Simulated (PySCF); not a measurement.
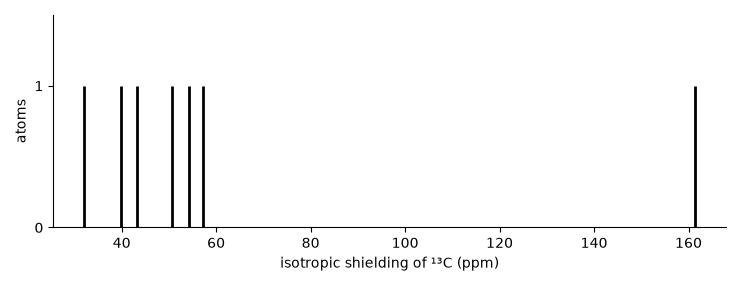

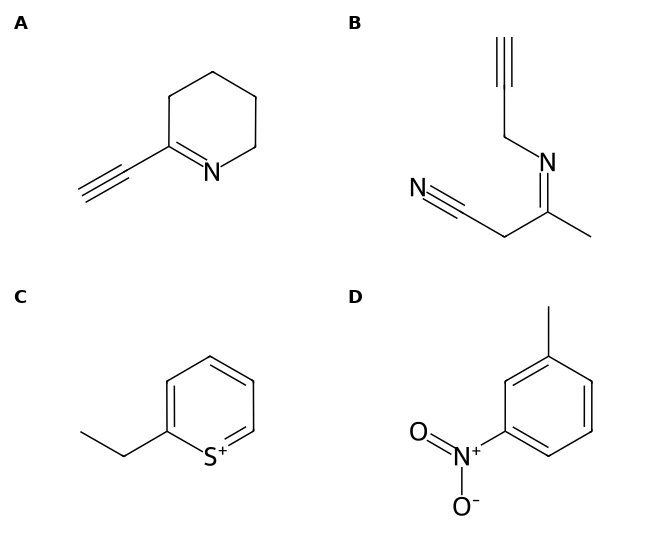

The sticks are computed shieldings of one of the molecules, for one fixed geometry (PBE0-D3(BJ)/def2-SVP) without averaging over rotations. Low shielding means a high chemical shift. Method: GIAO PBE0/pcSseg-1 NMR shielding, non-relativistic, gas phase (PySCF 2.14.0).

Match the spectrum to a structure.

Answer. D, `Cc1cccc([N+](=O)[O-])c1`. Its 7 C atoms give lines at 32.0, 39.8, 43.3, 50.6, 54.3, 57.3, 161.4 ppm.

Cost: 4 timed runs behind this (PBE0/pcSseg-1 NMR shielding) needed 23 to 30 s of wall time each, on one thread of various AMD EPYC, Arm Neoverse and Intel Xeon processors. Shared hosts.
